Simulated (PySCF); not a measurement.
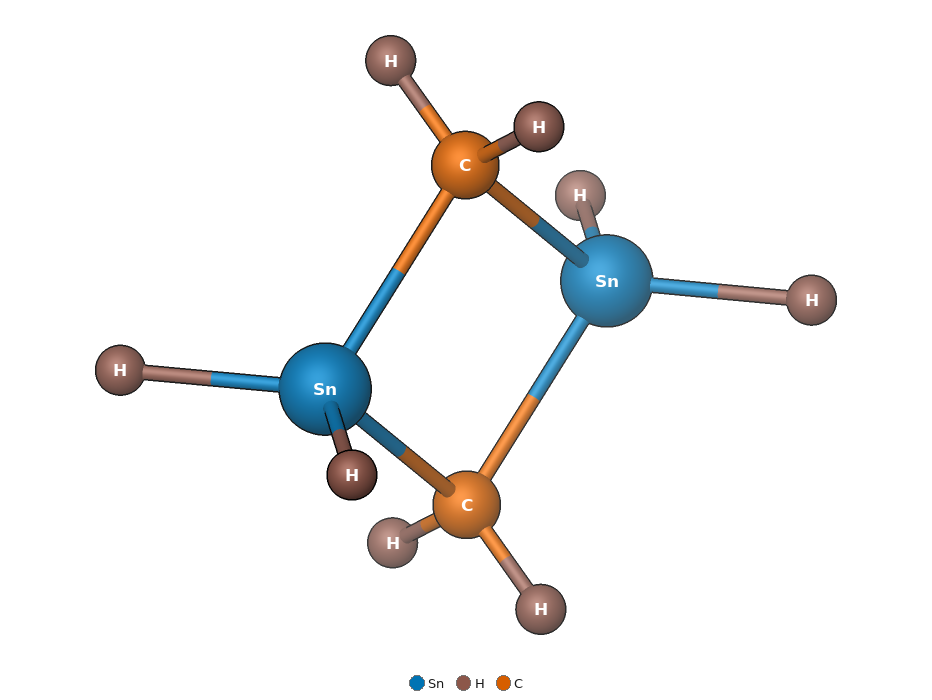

Depth is shown by fading: the farther an atom, the more it takes the colour of the background. Computed geometry: PBE0-D3(BJ)/def2-SVP optimisation. No frequency run is at hand to confirm it as a minimum.

List the symmetry elements and name the point group.

It has 3 C2 axes, 3 mirror planes and a centre of inversion, so the point group is D2h. The group has 8 operations. The geometry is achiral, and symmetry forbids a dipole moment.

The PBE0-D3(BJ)/def2-SVP geometry optimisation behind this (12 atoms in its input) took 2.9 min of wall time on one thread of Intel Xeon at 2.5 GHz, with a peak memory of 0.47 GiB. The host was shared with other jobs, which can slow a run.
